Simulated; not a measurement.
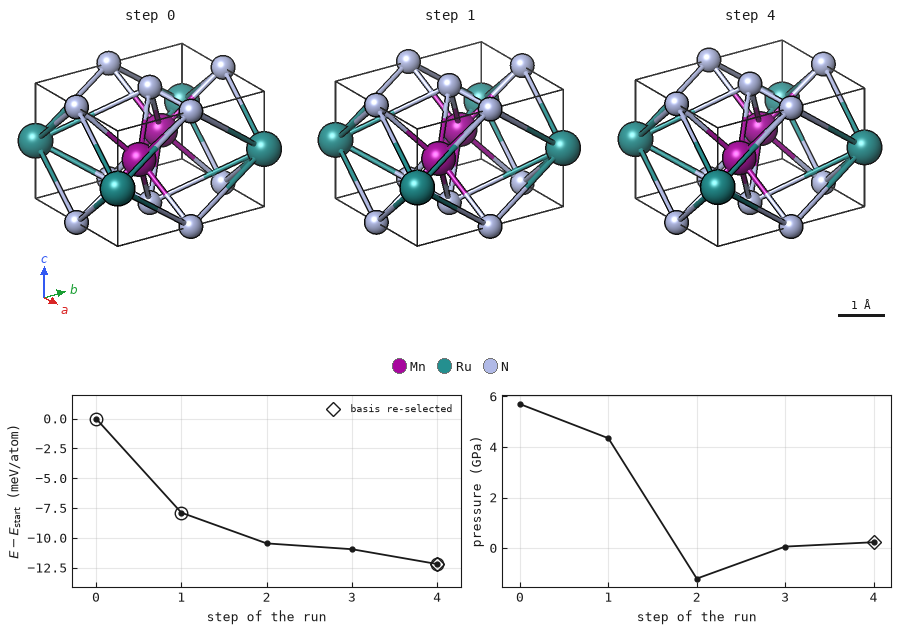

Frames of a relaxation of crystalline Mn2RuN3 (a generated structure, set up in P6/mmm) (coarse preliminary run), marked on the history of the run. The picture is a ball-and-stick view of the cell of the calculation, seen slightly off an axis.

These are results of DFT PBE, scalar-relativistic, plane waves, PAW, not measurements. (plane-wave cutoff 420 eV; k-point mesh 6 × 6 × 6; occupations gaussian; smearing width 0.1 eV; collinear spin; cell and atoms relaxed; force threshold 0.04 eV/Å; at most 70 steps)

Describe the path.

Answer. The atoms keep their places relative to the cell (all moves are under 0.005 Å). The volume changes by +3.2 %, with a = b 5.065 → 5.074 Å (+0.2 %), c 2.587 → 2.660 Å (+2.8 %). Some distances before and after: Mn–Mn 2.587 → 2.660 Å, Ru–Ru 2.587 → 2.660 Å, Mn–N 1.952 → 1.978 Å, N–Ru 2.844 → 2.865 Å. The space group stays P6/mmm (No. 191). The energy falls by 12.2 meV per atom in 3 accepted moves (4 points after the start). All forces vanish by symmetry, so only the cell relaxes. The pressure goes from 5.70 to 0.23 GPa. At 1 point the geometry stayed and the basis and grid were re-selected for the new cell (energy shift of 1.2 meV per atom at most each time). The program noted that the starting moments weren't kept. The run may lie on a higher electronic state than the lowest, so the end point isn't shown to be the ground-state structure. Cost: 2.5 min on 1 thread of Arm Neoverse V1, with other jobs on the host, peak memory 0.6 GiB. From step 0 to 1: volume +0.7 %, energy −7.9 meV per atom. From step 1 to 4: volume +2.5 %, energy −4.3 meV per atom.

| step | E − E(0), meV/atom | pressure, GPa | volume, Å³/atom | note |
| --- | --- | --- | --- | --- |
| 0 | 0.00 | 5.70 | 9.583 |  |
| 1 | -7.88 | 4.35 | 9.648 |  |
| 2 | -10.46 | -1.21 | 9.955 |  |
| 3 | -10.94 | 0.06 | 9.885 |  |
| 4 | -12.19 | 0.23 | 9.885 | same geometry, new basis |

Limits of the set-up: the k-point mesh is coarse for a cell with partly filled bands.
